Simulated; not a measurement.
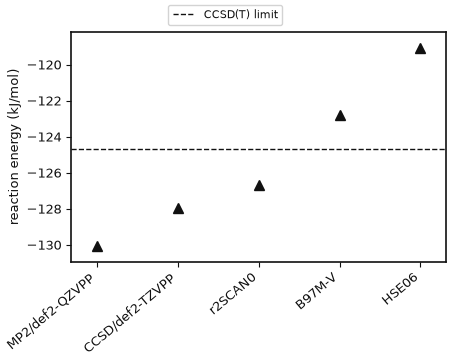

Electronic reaction energy of CH₃AlBrF (F[CH2][AlH][Br]) + NH₃ (N) → AlNH₃Br ([NH2][AlH][Br]) + CH₃F (CF) (SMILES in brackets) at several levels (functionals in def2-TZVPP unless a basis is named), isolated molecules at PBE0-D4 triple-zeta geometries, minima by their frequencies, no zero-point or thermal terms. The line is frozen-core CCSD(T) at the basis limit (MP2 extrapolated from triple and quadruple zeta, plus CCSD(T) less MP2 in a smaller set). No dispersion term is added to r2SCAN0 and HSE06. The distance of MP2/def2-QZVPP and CCSD/def2-TZVPP to the limit includes basis error.

Q: What do zero-point energy and temperature add?

A: Zero-point change 4.8 kJ/mol; at 298.15 K and 1 bar the CCSD(T) limit plus thermal terms gives an enthalpy of reaction of −122.4 and a free energy of −121.0 kJ/mol (harmonic PBE0-D4 modes, ideal gas).

Q: Give the values.

A:
| level | kJ/mol | less CCSD(T) limit |
| --- | --- | --- |
| MP2/def2-QZVPP | −130.0 | −5.4 |
| CCSD/def2-TZVPP | −127.9 | −3.3 |
| r2SCAN0 | −126.7 | −2.0 |
| B97M-V | −122.8 | 1.9 |
| HSE06 | −119.1 | 5.6 |
| CCSD(T) limit | −124.7 | 0.0 |

Known limits of this run: no scalar relativity up to krypton; outer-core shells are correlated without core-valence functions, which makes the correlated values less sure; one conformer of each flexible molecule.
